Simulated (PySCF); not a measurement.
**NMR shielding calculation of C$_{5}$H$_{11}$N**

The run: NMR shielding calculation of C$_{5}$H$_{11}$N (2-methylpyrrolidine). Method and program: GIAO PBE0/pcSseg-1 NMR shielding, non-relativistic, gas phase (PySCF 2.14.0).

The geometry comes from this level: GFN2-xTB. Figures and captions count atoms from 1; the log counts them from 0 in places.

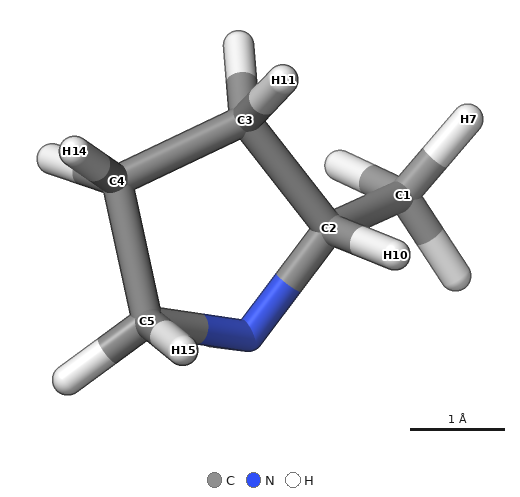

Figure 1. The input geometry (stick view, seen at a tilt; atoms are numbered from 1 in the order of the input).

Input:
```
{"job": {"kind": "nmr", "xc": "PBE0", "basis": "pcSseg-1"}, "charge": 0, "multiplicity": 1}
C      2.058657     0.173792    -0.296263
C      0.740420    -0.115953     0.403391
C     -0.267992     1.066629     0.329801
C     -1.590751     0.426429    -0.112758
C     -1.339355    -1.074104     0.111202
N      0.070747    -1.282468    -0.166371
H      2.572872     0.996685     0.194140
H      1.887044     0.443457    -1.337500
H      2.696837    -0.705835    -0.266177
H      0.938470    -0.353622     1.456443
H     -0.365837     1.545524     1.303018
H      0.069608     1.818049    -0.383570
H     -1.773617     0.614760    -1.172318
H     -2.446275     0.790566     0.451869
H     -1.513530    -1.329010     1.161059
H     -1.960169    -1.716048    -0.512586
H      0.215873    -1.286820    -1.173290
```

The first line tells a small driver script what to run in PySCF; the rest is the geometry in Å.

Run as:
```bash
OMP_NUM_THREADS=1 python <driver script> task.json out
```

What the program printed:
```
coarse grid: 13312 points
cycle   1  E = -251.4825546629  dE =  6.256e-01  |g| = 4.051e-01  |ddm| = 3.498e+00
cycle   2  E = -251.4775173843  dE =  5.037e-03  |g| = 4.471e-01  |ddm| = 8.333e-01
cycle   3  E = -251.5263325752  dE = -4.882e-02  |g| = 5.162e-02  |ddm| = 4.518e-01
cycle   4  E = -251.5267772832  dE = -4.447e-04  |g| = 2.012e-02  |ddm| = 5.593e-02
cycle   5  E = -251.5268594689  dE = -8.219e-05  |g| = 6.078e-03  |ddm| = 2.253e-02
cycle   6  E = -251.5268670896  dE = -7.621e-06  |g| = 1.204e-03  |ddm| = 6.209e-03
final grid: 126128 points
cycle   7  E = -251.5627750148  dE = -4.174e-05  |g| = 9.033e-03  |ddm| = 3.135e-02
cycle   8  E = -251.5627662152  dE =  8.800e-06  |g| = 1.091e-02  |ddm| = 1.766e-02
cycle   9  E = -251.5627961267  dE = -2.991e-05  |g| = 5.433e-04  |ddm| = 9.743e-03
cycle  10  E = -251.5627961826  dE = -5.592e-08  |g| = 1.977e-04  |ddm| = 6.109e-04
cycle  11  E = -251.5627961914  dE = -8.773e-09  |g| = 4.199e-05  |ddm| = 1.752e-04
cycle  12  E = -251.5627961917  dE = -3.398e-10  |g| = 1.416e-05  |ddm| = 4.572e-05
```

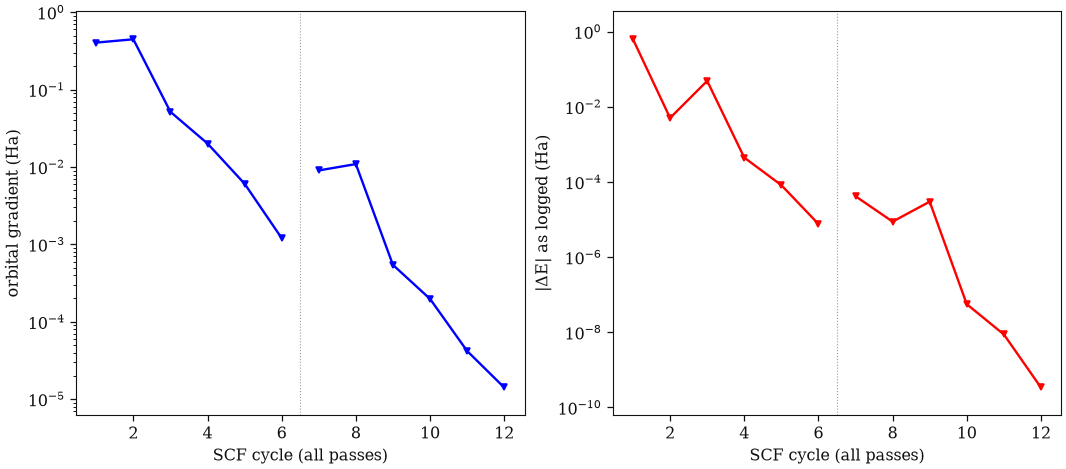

Figure 2. Convergence of the self-consistent field: orbital gradient and size of the energy change against the SCF cycle. The dotted line marks the change from a coarse to the final integration grid. The first 6 cycles use a coarse grid, the final grid takes over at cycle 7, and the field converges after 12 cycles in all.

```
converged SCF energy = -251.5627961917

GIAO shielding tensors (ppm)
atom      isotropic    diamagn.    paramagn.     s11        s22        s33       span
  0 C      163.512     246.567     -83.055    148.137    155.593    186.808     38.671
  1 C      127.711     245.779    -118.067     89.484    131.617    162.032     72.548
  2 C      151.321     249.761     -98.439    120.245    156.690    177.029     56.784
  3 C      155.320     249.025     -93.705    127.148    162.601    176.211     49.063
  4 C      133.364     246.315    -112.951     92.886    140.479    166.728     73.842
  5 N      186.684     321.031    -134.347    143.908    200.129    216.015     72.108
  6 H       30.302      29.114       1.188     25.923     27.794     37.189     11.266
  7 H       31.162      30.674       0.487     27.517     29.702     36.265      8.748
  8 H       30.098      28.897       1.201     25.454     27.613     37.228     11.773
  9 H       28.615      31.593      -2.978     24.864     26.287     34.694      9.830
 10 H       29.923      31.548      -1.625     25.146     28.087     36.536     11.390
 11 H       30.646      32.132      -1.486     25.862     29.894     36.181     10.319
 12 H       30.395      31.120      -0.725     25.496     28.388     37.301     11.805
 13 H       29.982      30.079      -0.097     25.250     27.281     37.415     12.165
 14 H       29.106      30.063      -0.957     23.457     27.492     36.369     12.912
 15 H       28.636      29.525      -0.888     23.706     26.754     35.449     11.743
 16 H       31.559      34.686      -3.128     23.887     31.297     39.492     15.606
```

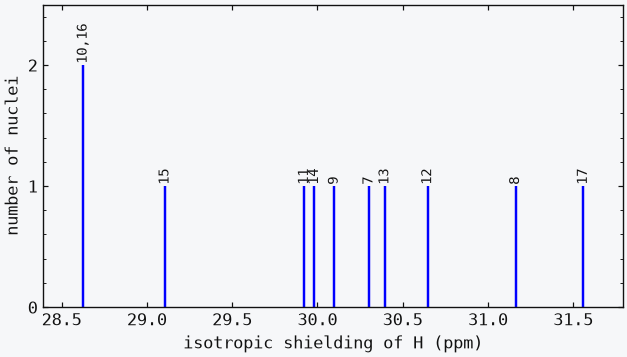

Figure 3. Isotropic shieldings of the hydrogen nuclei in this fixed geometry, labelled by atom number; shielding grows to the right, so chemical shift grows to the left. The least shielded is H10 (28.6 ppm), the most shielded H17 (31.6 ppm).

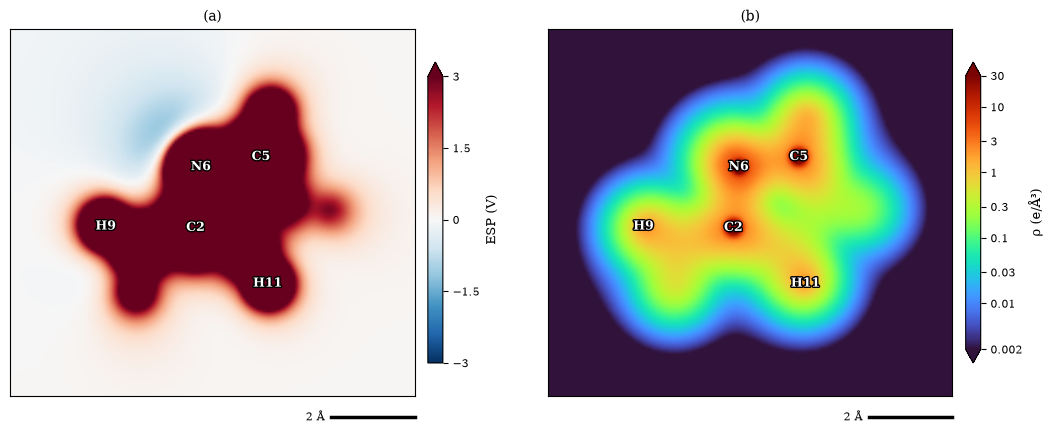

Figure 4. (a) electrostatic potential; (b) total electron density on the plane of atoms C2, N6 and C5. Atoms in the plane: C, N and H. C–N (1.45 Å): ρ is about 1.9 e/Å³ halfway.

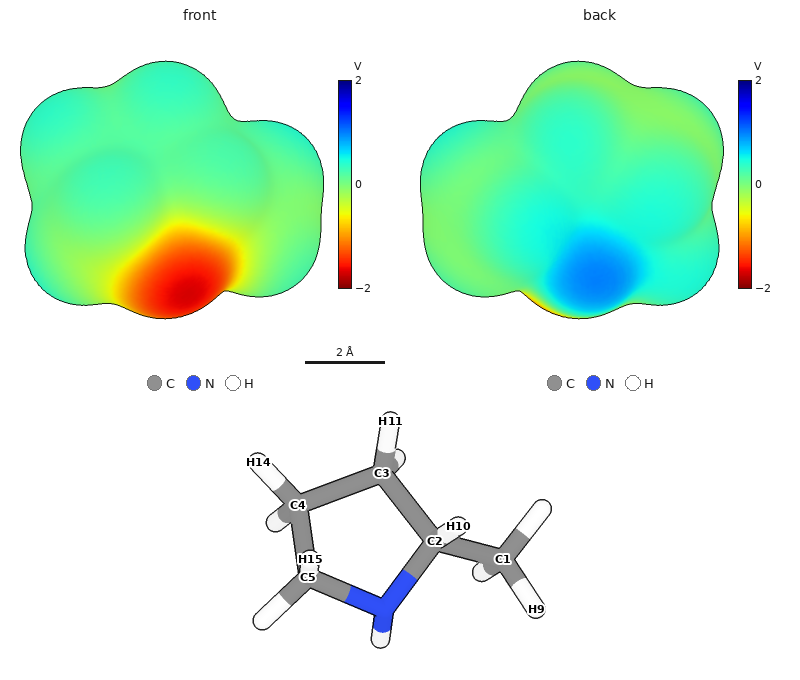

Figure 5. The electrostatic potential painted on the density surface at 0.001 e/bohr³, seen at a tilt and from behind; the colour scale runs from red (negative) to blue (positive). The bare structure is drawn below in the same view. Its dipole moment is 1.20 D.

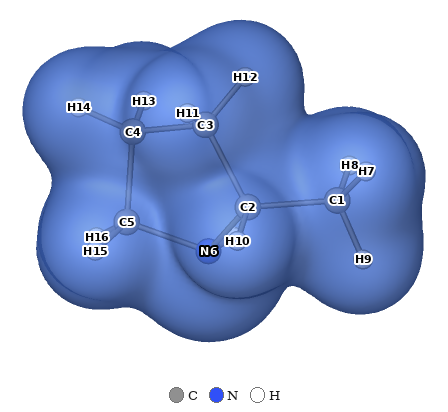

Figure 6. Isosurface of the electron density at 0.05 e/Å³ (blue), seen at a tilt. At this value the surface is in one piece. On the grid the lowest density along these lines, outside the cores, is 1.9 e/Å³ (C–N, 1.45 Å), 1.7 e/Å³ (C–C, 1.52 Å), 2.3 e/Å³ (N–H, 1.02 Å) and 1.9 e/Å³ (C–H, 1.09 Å).

Key numbers:

| quantity | value |
| --- | --- |
| outcome | converged |
| total energy | −251.562796 hartree |
| HOMO | −6.48 eV |
| LUMO | 1.35 eV |
| dipole moment | 1.20 D |
| isotropic shielding, C | 127.7 to 163.5 ppm |
| isotropic shielding, N | 186.7 ppm |
| isotropic shielding, H | 28.6 to 31.6 ppm |
| hardware | 1 CPU thread, shared host |
| wall time | 21 s |
| peak memory | 0.73 GiB |

Hardware used: one thread of Intel Xeon Platinum 8488C. The machine was shared with other jobs.
